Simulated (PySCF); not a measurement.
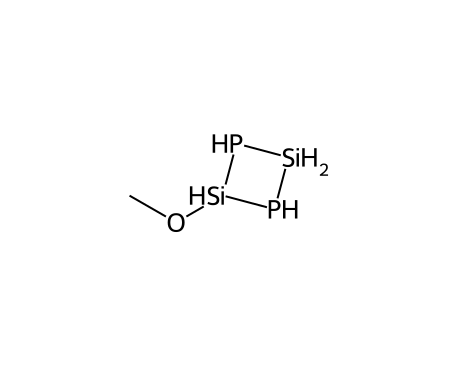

The drawing above gives the connectivity. The computed structure is the end point of a GFN2-xTB optimisation. No frequency run is at hand to confirm it as a minimum.

Describe the 3D structure.

It has 14 atoms: 1 carbon, 8 hydrogen, 1 oxygen, 2 phosphorus and 2 silicon (CH8OP2Si2). As SMILES it reads `CO[SiH]1P[SiH2]P1`. Independent rings (smallest set): 1 of 4 members. Among its groups: Si–H bond, Si–O bond. The point group is C1. Coordination: 1 C tetrahedral; 1 O bent; 2 Si tetrahedral; 2 P trigonal pyramidal.

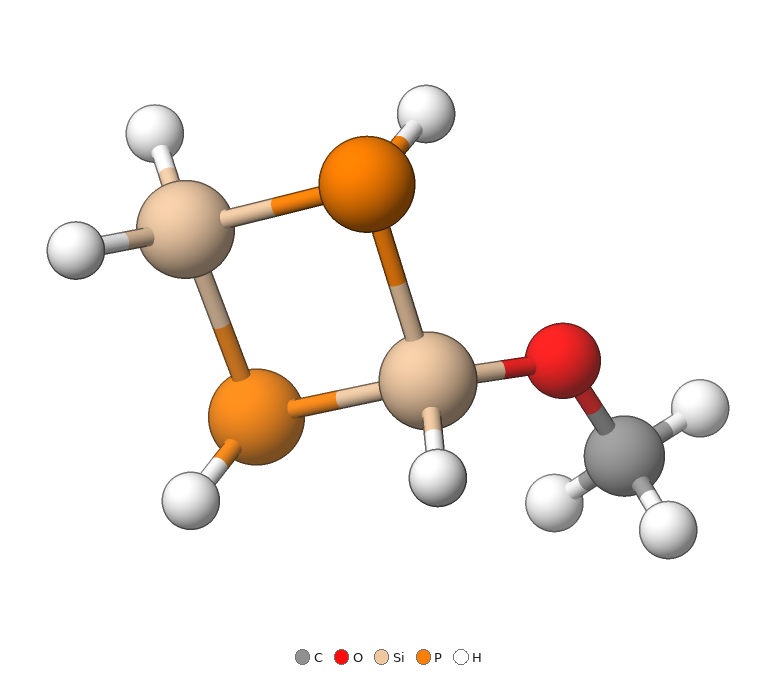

The TDDFT PBE0/def2-SVPD run behind this (14 atoms in its input) took 28 s (wall time) on one thread (processor not recorded).
